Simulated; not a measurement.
## Single-point calculation, with input and output: Mg5Pd

- system: Mg5Pd (P6/mmm, 6 atoms in the cell)
- method: DFT, PBE, plane waves, PAW, no spin polarisation

The structure was built on a prototype by a generator; it need not be a known phase. Figures and captions count atoms from 1; the log counts them from 0 in places.

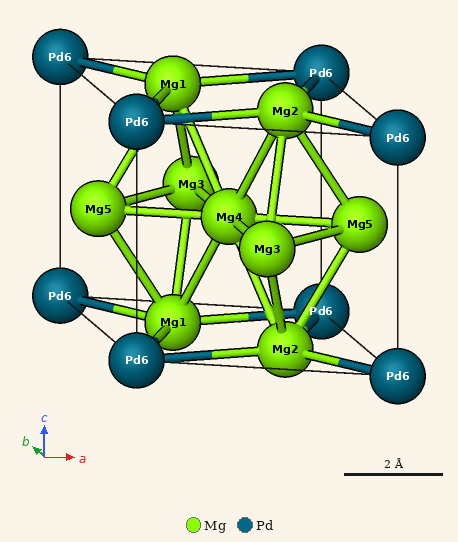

*The structure as given in the input (ball-and-stick view of the cell of the calculation, seen slightly off an axis; atoms are numbered from 1 in the order of the input).*

Input file
```yaml
crystal:
  lattice:
    - [5.5279399074, 0.0, 0.0]
    - [-2.7639699537, 4.7873363904, 0.0]
    - [0.0, 0.0, 5.075610066]
  atoms:
    - { symbol: Mg, position: [0.3333333333, 0.6666666667, 0.0] }
    - { symbol: Mg, position: [0.6666666667, 0.3333333333, 0.0] }
    - { symbol: Mg, position: [0.5, 0.0, 0.5] }
    - { symbol: Mg, position: [0.5, 0.5, 0.5] }
    - { symbol: Mg, position: [0.0, 0.5, 0.5] }
    - { symbol: Pd, position: [0.0, 0.0, 0.0] }
basis:
  ecutwfc: 420
kpoints:
  mp_grid: { grid: [6, 6, 4] }
hamiltonian:
  xc: pbe
scf:
  occupations: { method: gaussian, width: 0.1 }
output:
  forces: true
  eigenvalues: true
  stress: true
```

Run as:
```bash
dft run input.yaml --threads 1 --pin off --max-ram 2560MiB --backend cpu --events-out ev --progress --plain --runs-dir out
```

The program's output
```
Engine: dft, x86_64-unknown-linux-gnu
Pseudopotentials: kind: paw
Pseudopotential: Mg, paw, valence charge 10, recommended cutoff 420 eV (normal), Mg.paw
Pseudopotential: Pd, paw, valence charge 18, recommended cutoff 420 eV (normal), Pd.paw
Functional definition: PBE
  parameter kappa = 0.804
  parameter beta = 0.06672455060314922
  exchange = pbe_x(kappa = kappa, mu = beta*pi^2/3)
  correlation = pbe_c(beta = beta)
Crystal: 6 atoms, lattice volume = 134.321 Å³
Basis set: ecut = 420 eV, 2651 PW (Γ), exchange–correlation on 80×80×72 points (8 copies of the dense FFT grid, shifted against one another)
Bands: 41, of which v1, the nominal top of the filled ones, is band 34 counted from 1 (33 counted from 0)
Symmetry: 24 space group operations
Space group: P6/mmm (ITA 191), of the structure as read, at distance tolerance 5.1e-5 Å
k-points: 21 of 144
Non-local potential: Mg, projectors of the file, l = 0: 3, l = 1: 2, l = 2: 1
Non-local potential: Pd, projectors of the file, l = 0: 2, l = 1: 2, l = 2: 2, l = 3: 1
PAW form: soft (Blöchl's): semilocal exchange-correlation on the pseudo side does not see the compensation charge
PAW one-centre angular grid: Mg, 110 points (default); XC on 64 Gauss nodes
PAW one-centre angular grid: Pd, 590 points (default); XC on 64 Gauss nodes
Initial density: superposition of atomic densities (neutral atoms: chi_scale 0, normalization atom), corrected by the library's trained network
Initial wavefunctions: pseudopotential atomic-orbital guess
Functional: x = pbe(κ = 0.804, μ = 0.2195149727645171), c = pbe(β = 0.06672455060314922)
SCF iter   1: F=—  HF=-16590.762131 eV  |F-HF|=—  |Δ(HF+E_count)|=         —  Δρ=2.99e-3  dr2=1.70e-2  ethr=1.77e-3  ⟨swp⟩=8.0  Hψ=3541  notcnv=0  defer=1
preconditioner: auto → Kerker (q_TF=auto, 2.436 Å⁻¹)  [metal: Δε(μ)=0.052 eV  Ē_g=4.989 eV  σ=0.100 eV  W_gap=0.29  n_scr=26 (ndim 8)  ℏωp=14.3 eV  f_vac=0.000  D(μ)=3.11/eV (n_scr^D=20)]
SCF iter   2: F=—  HF=-16590.760474 eV  |F-HF|=—  |Δ(HF+E_count)|=   1.66e-3  Δρ=1.49e-3  dr2=5.22e-3  ethr=2.50e-5  ⟨swp⟩=1.5  Hψ=1048  notcnv=0  defer=1
SCF iter   3: F=—  HF=-16590.759535 eV  |F-HF|=—  |Δ(HF+E_count)|=   9.40e-4  Δρ=3.27e-4  dr2=3.74e-4  ethr=7.68e-6  ⟨swp⟩=2.0  Hψ=954  notcnv=0  defer=1
SCF iter   4: F=—  HF=-16590.759457 eV  |F-HF|=—  |Δ(HF+E_count)|=   7.81e-5  Δρ=1.02e-4  dr2=3.40e-5  ethr=5.50e-7  ⟨swp⟩=2.0  Hψ=1007  notcnv=0  defer=1
SCF iter   5: F=—  HF=-16590.759425 eV  |F-HF|=—  |Δ(HF+E_count)|=   3.13e-5  Δρ=2.77e-5  dr2=2.13e-6  ethr=5.01e-8  ⟨swp⟩=2.0  Hψ=1009  notcnv=0  defer=1
SCF iter   6: F=—  HF=-16590.759425 eV  |F-HF|=—  |Δ(HF+E_count)|=   3.52e-8  Δρ=1.06e-5  dr2=2.91e-7  ethr=3.13e-9  ⟨swp⟩=2.0  Hψ=1022  notcnv=0  defer=1
SCF iter   7: F=-16590.759426 eV  HF=-16590.759426 eV  |F-HF|=9.35e-9  |Δ(HF+E_count)|=   5.98e-8  Δρ=2.88e-6  dr2=2.76e-8  ethr=1.47e-10  ⟨swp⟩=8.2  Hψ=3473  notcnv=0
SCF 1 converged in 7 iterations: F = -16590.759426 eV  dr2 = 2.76e-8
  greatest PAW one-centre occupation: 1.000 electrons in one spin orbital (limit 2), on the Mg atom at site 4 (counted from 0), in its partial waves of l = 0
SCF converged after 7 iterations
Free energy (F): -16590.759426 eV
Harris-Foulkes:  -16590.759426 eV  (|F-HF|=9.35e-9)
Internal energy: -16590.742762 eV  (E = F + TS)
E sigma→0 (E₀):  -16590.751094 eV
Entropy (-TS):   -0.016664 eV (-2.777 meV/atom)
Fermi energy:    6.637675 eV
--- Per-component energies (eV) ---
  E_band       = -2098.887253
  E_kinetic    = 887.530040
  E_local      = -10826.357020  (includes V_loc(G=0)·N_el)
  E_nonlocal   = 696.826807
  E_hartree    = 4002.517849
  E_xc         = -309.658520
  E_vxc        = -393.269060  (∫ρ·V_xc dr)
  E_paw        = -5212.124269  (= ΣΔE_a)
  E_vpaw       = -468.650497  (= ΣTr[D̂ρ^β])
  E_aug_tail   = 0.000186  (compensation charges beyond the density's cutoff)
  E_ewald      = -5829.477834
  E_smearing   = -0.016664  (= −TS)
  E_closure    = -0.000000  (closes the sum)
  Σ components = -16590.759426   (vs F -16590.759426, Δ=0.00e0)
--- Forces (eV/Å), atoms counted from 1 ---
  atom   1  Mg     0.00000000     0.00000000     0.00000000
  atom   2  Mg    -0.00000000     0.00000000     0.00000000
  atom   3  Mg     0.00000000    -0.00000000     0.00000000
  atom   4  Mg     0.00000000     0.00000000     0.00000000
  atom   5  Mg     0.00000000     0.00000000     0.00000000
  atom   6  Pd     0.00000000    -0.00000000     0.00000000
  max |Σ_I F_I| component: 8.41e-30 eV/Å
--- Stress (GPa, compression-positive) ---
        0.295279      -0.000000       0.000000
       -0.000000       0.295279       0.000000
        0.000000       0.000000      -0.751632
  P = ⅓ Tr σ = -0.0537 GPa (-0.537 kbar)
--- Band table (eV; the first three rows and the last of 21) ---
  k-point 0: bands = ["-76.9619", "-69.3314", "-69.3206", "-69.3206", "-69.2219", "-69.2205", "-42.7283", "-42.7283", "-42.6410", "-36.1306", "-36.1175", "-36.1175", "-36.0866", "-36.0714", "-36.0661", "-36.0661", "-36.0295", "-36.0295", "-35.9875", "-35.9814", "-35.9726", "-35.9726", "-35.9608", "-35.9608", "-0.1433", "4.2036", "4.2036", "4.3985", "4.8694", "4.8694", "4.9288", "5.2912", "6.3745", "6.8872", "6.8872", "7.1700", "7.1700", "8.7741", "9.8393", "11.0394", "11.0394"]
  k-point 1: bands = ["-76.9619", "-69.3313", "-69.3206", "-69.3206", "-69.2219", "-69.2205", "-42.7283", "-42.7283", "-42.6410", "-36.1321", "-36.1174", "-36.1174", "-36.0826", "-36.0714", "-36.0671", "-36.0671", "-36.0294", "-36.0294", "-35.9860", "-35.9854", "-35.9715", "-35.9715", "-35.9610", "-35.9610", "0.2192", "3.0177", "4.2749", "4.2749", "4.7703", "4.7703", "5.0209", "5.1673", "7.3653", "7.3653", "7.3658", "7.3658", "8.2269", "8.6052", "9.4529", "9.5163", "9.5163"]
  k-point 2: bands = ["-76.9619", "-69.3313", "-69.3206", "-69.3206", "-69.2220", "-69.2205", "-42.7283", "-42.7283", "-42.6410", "-36.1336", "-36.1173", "-36.1173", "-36.0782", "-36.0714", "-36.0682", "-36.0682", "-36.0292", "-36.0292", "-35.9899", "-35.9845", "-35.9705", "-35.9705", "-35.9613", "-35.9613", "1.1356", "1.4804", "4.3495", "4.3495", "4.6880", "4.6880", "5.0813", "5.5090", "7.6949", "7.9158", "7.9158", "8.2878", "8.2878", "8.4585", "8.4585", "8.7474", "8.7474"]
  k-point 20: bands = ["-76.9619", "-69.3259", "-69.3259", "-69.3206", "-69.2213", "-69.2213", "-42.7283", "-42.7283", "-42.6410", "-36.1089", "-36.1013", "-36.1013", "-36.0753", "-36.0753", "-36.0731", "-36.0731", "-36.0682", "-36.0378", "-35.9864", "-35.9864", "-35.9716", "-35.9660", "-35.9660", "-35.9602", "2.6096", "2.6096", "3.2741", "3.2741", "4.2232", "4.7523", "4.9257", "4.9257", "5.1221", "5.1221", "5.2392", "9.4605", "9.4605", "10.1005", "10.6179", "10.6179", "11.3903"]
```

Results in brief

- outcome: converged
- space group (tolerance 0.01 Å): P6/mmm (191)
- electrons treated: 68
- free energy: −16590.7594 eV
- Fermi energy: 6.638 eV
- gap on the k-point mesh: none (metallic)
- pressure: −0.05 GPa
- largest force (length of the vector): under 0.001 eV/Å
- hardware: 1 thread of Intel Xeon (Granite Rapids), 192 GiB of memory available, shared host
- wall time: 2.5 s
- peak memory: 0.42 GiB

Settings chosen away from the usual ones: kpoints.mp_grid.grid set to [6, 6, 4] (from [12, 12, 8]). These settings are looser than, or depart from, a standard set-up, so the numbers are not reference values for this system.
